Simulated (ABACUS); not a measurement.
**Run report: PbHNO4, band-structure run**

PbHNO4 (14 atoms in the cell), set up with Kohn-Sham DFT of a periodic cell, PBE, SSSP 1.3 efficiency PBE (ABACUS 3.10.1).

The structure was built on a prototype by a generator; it need not be a known phase.

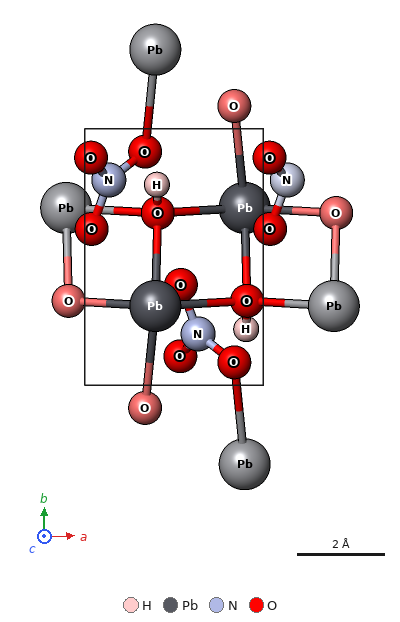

*The input geometry (ball-and-stick view of the cell of the calculation, along the c axis; neighbours outside the cell are drawn fainter). An atom can appear more than once, as a periodic image.*

### What the run reported

- outcome: refused by the program
- space group (tolerance 0.01 Å): P2₁ (4)
- electrons treated: 88
- hardware: 8 threads of Intel Xeon (Granite Rapids), 128 GiB of memory available, shared host

The program refused the input: “PAW POTENTIAL IS NOT SUPPORTED”

### Input file
```
INPUT_PARAMETERS
suffix              HPbNO4
calculation         scf
basis_type          pw
pseudo_dir          ./
symmetry            1
dft_functional      pbe
ecutwfc             55
pseudo_rcut         10
nspin               1
nbands              59
ks_solver           dav
smearing_method     fd
smearing_sigma      0.00367493
scf_thr             1e-08
scf_nmax            100
mixing_type         broyden
mixing_beta         0.7
cal_force           1
cal_stress          1
ecutrho             440
out_chg             1
out_pot             2
out_elf             0
kpar                8
```

### File STRU
```
ATOMIC_SPECIES
H 1.0080 H.pbe-rrkjus_psl.1.0.0.UPF
Pb 207.2000 Pb.pbe-dn-kjpaw_psl.0.2.2.UPF
N 14.0070 N.pbe-n-radius_5.UPF
O 15.9990 O.pbe-n-kjpaw_psl.0.1.UPF

LATTICE_CONSTANT
1.8897261246

LATTICE_VECTORS
4.1204000000 -0.0008100000 -0.0112000000
0.0040400000 6.4272200000 0.0536000000
0.0279100000 3.2070700000 7.7499400000

ATOMIC_POSITIONS
Direct

H
0.0
2
0.9036600000 0.2182100000 0.4885100000 1 1 1
0.4033700000 0.7817700000 0.5114200000 1 1 1

Pb
0.0
2
0.3945500000 0.3086300000 0.7072500000 1 1 1
0.8948900000 0.6913500000 0.2926600000 1 1 1

N
0.0
2
0.6340900000 0.1999000000 0.2073000000 1 1 1
0.1338600000 0.8001200000 0.7927500000 1 1 1

O
0.0
8
0.9082900000 0.3286600000 0.5436900000 1 1 1
0.5379200000 0.3907600000 0.1949700000 1 1 1
0.5348300000 0.1127900000 0.1060200000 1 1 1
0.8371800000 0.0888700000 0.3267200000 1 1 1
0.4081700000 0.6713200000 0.4562400000 1 1 1
0.0377400000 0.6092400000 0.8052000000 1 1 1
0.0342900000 0.8873700000 0.8939700000 1 1 1
0.3371600000 0.9110100000 0.6733000000 1 1 1
```

### File KPT
```
K_POINTS
0
Gamma
5 3 3 0 0 0
```

Launched with:
```bash
OMP_NUM_THREADS=1 mpirun -np 8 abacus > log
```

### What the program printed
```
ABACUS v3.10.1

               Atomic-orbital Based Ab-initio Computation at UStc

 ------------------------------------------------------------------------------------

 READING GENERAL INFORMATION
                           global_out_dir = OUT.HPbNO4/
                           global_in_card = INPUT
                               pseudo_dir = ./
                              orbital_dir =
                                    DSIZE = 8
                                    GSIZE = 1

 READING UNITCELL INFORMATION
                                    ntype = 4
                  lattice constant (Bohr) = 1.88973
              lattice constant (Angstrom) = 1

 READING ATOM TYPE 1
                               atom label = H
                      L=0, number of zeta = 1
                      L=1, number of zeta = 1
                      L=2, number of zeta = 1
             number of atom for this type = 2

 READING ATOM TYPE 2
                               atom label = Pb
                      L=0, number of zeta = 1
                      L=1, number of zeta = 1
                      L=2, number of zeta = 1
             number of atom for this type = 2

 READING ATOM TYPE 3
                               atom label = N
                      L=0, number of zeta = 1
                      L=1, number of zeta = 1
                      L=2, number of zeta = 1
             number of atom for this type = 2

 READING ATOM TYPE 4
                               atom label = O
                      L=0, number of zeta = 1
                      L=1, number of zeta = 1
                      L=2, number of zeta = 1
             number of atom for this type = 8

                        TOTAL ATOM NUMBER = 14
DIRECT COORDINATES
    atom                   x                   y                   z     mag                  vx                  vy                  vz
taud_H1            0.9036600000        0.2182100000        0.4885100000  0.0000        0.0000000000        0.0000000000        0.0000000000
taud_H2            0.4033700000        0.7817700000        0.5114200000  0.0000        0.0000000000        0.0000000000        0.0000000000
taud_Pb1            0.3945500000        0.3086300000        0.7072500000  0.0000        0.0000000000        0.0000000000        0.0000000000
taud_Pb2            0.8948900000        0.6913500000        0.2926600000  0.0000        0.0000000000        0.0000000000        0.0000000000
taud_N1            0.6340900000        0.1999000000        0.2073000000  0.0000        0.0000000000        0.0000000000        0.0000000000
taud_N2            0.1338600000        0.8001200000        0.7927500000  0.0000        0.0000000000        0.0000000000        0.0000000000
taud_O1            0.9082900000        0.3286600000        0.5436900000  0.0000        0.0000000000        0.0000000000        0.0000000000
taud_O2            0.5379200000        0.3907600000        0.1949700000  0.0000        0.0000000000        0.0000000000        0.0000000000
taud_O3            0.5348300000        0.1127900000        0.1060200000  0.0000        0.0000000000        0.0000000000        0.0000000000
taud_O4            0.8371800000        0.0888700000        0.3267200000  0.0000        0.0000000000        0.0000000000        0.0000000000
taud_O5            0.4081700000        0.6713200000        0.4562400000  0.0000        0.0000000000        0.0000000000        0.0000000000
taud_O6            0.0377400000        0.6092400000        0.8052000000  0.0000        0.0000000000        0.0000000000        0.0000000000
taud_O7            0.0342900000        0.8873700000        0.8939700000  0.0000        0.0000000000        0.0000000000        0.0000000000
taud_O8            0.3371600000        0.9110100000        0.6733000000  0.0000        0.0000000000        0.0000000000        0.0000000000

                          Volume (Bohr^3) = 1380.26
                             Volume (A^3) = 204.533

 Lattice vectors: (Cartesian coordinate: in unit of a_0)
              +4.1204            -0.00081             -0.0112
             +0.00404            +6.42722             +0.0536
             +0.02791            +3.20707            +7.74994
 Reciprocal vectors: (Cartesian coordinate: in unit of 2 pi/a_0)
            +0.242693        -0.000145765        -0.000813693
         -0.000144924           +0.156127          -0.0646078
         +0.000351735         -0.00108001           +0.129479
 The esolver type has been set to : ksdft_pw

                PAO radial cut off (Bohr) = 10

 Read in pseudopotential file is H.pbe-rrkjus_psl.1.0.0.UPF
                     pseudopotential type = USPP
          exchange-correlation functional = PBE
                 nonlocal core correction = 0
                        valence electrons = 1
                                     lmax = 1
                           number of zeta = 1
                     number of projectors = 2
                           L of projector = 0
                           L of projector = 0
 !!!!!!!!!!!!!!!!!!!!!!!!!!!!!!!!!!!!!!!!!!!!!!!!!!!!!!!!!
                         NOTICE
 !!!!!!!!!!!!!!!!!!!!!!!!!!!!!!!!!!!!!!!!!!!!!!!!!!!!!!!!!

 PAW POTENTIAL IS NOT SUPPORTED
 CHECK IN FILE : OUT.HPbNO4/warning.log

 !!!!!!!!!!!!!!!!!!!!!!!!!!!!!!!!!!!!!!!!!!!!!!!!!!!!!!!!!
                         NOTICE
 !!!!!!!!!!!!!!!!!!!!!!!!!!!!!!!!!!!!!!!!!!!!!!!!!!!!!!!!!
 Check in file : OUT.HPbNO4/warning.log
```

### Standard output
```
ABACUS v3.10.1

               Atomic-orbital Based Ab-initio Computation at UStc

 !!!!!!!!!!!!!!!!!!!!!!!!!!!!!!!!!!!!!!!!!!!!!!!!!!!!!!!!!
                         NOTICE
 !!!!!!!!!!!!!!!!!!!!!!!!!!!!!!!!!!!!!!!!!!!!!!!!!!!!!!!!!

 PAW POTENTIAL IS NOT SUPPORTED
 CHECK IN FILE : OUT.HPbNO4/warning.log

 !!!!!!!!!!!!!!!!!!!!!!!!!!!!!!!!!!!!!!!!!!!!!!!!!!!!!!!!!
                         NOTICE
 !!!!!!!!!!!!!!!!!!!!!!!!!!!!!!!!!!!!!!!!!!!!!!!!!!!!!!!!!
```

### File warning.log
```
Pseudopot_upf::read_pseudo_upf201_header  warning : PAW POTENTIAL IS NOT SUPPORTED
```

Run time: the PBE band structure behind this (14 atoms in its input) lasted 0.21 s of wall time on 8 MPI ranks of Intel Xeon 6975P-C (Granite Rapids). The machine was shared, so the time is rough.
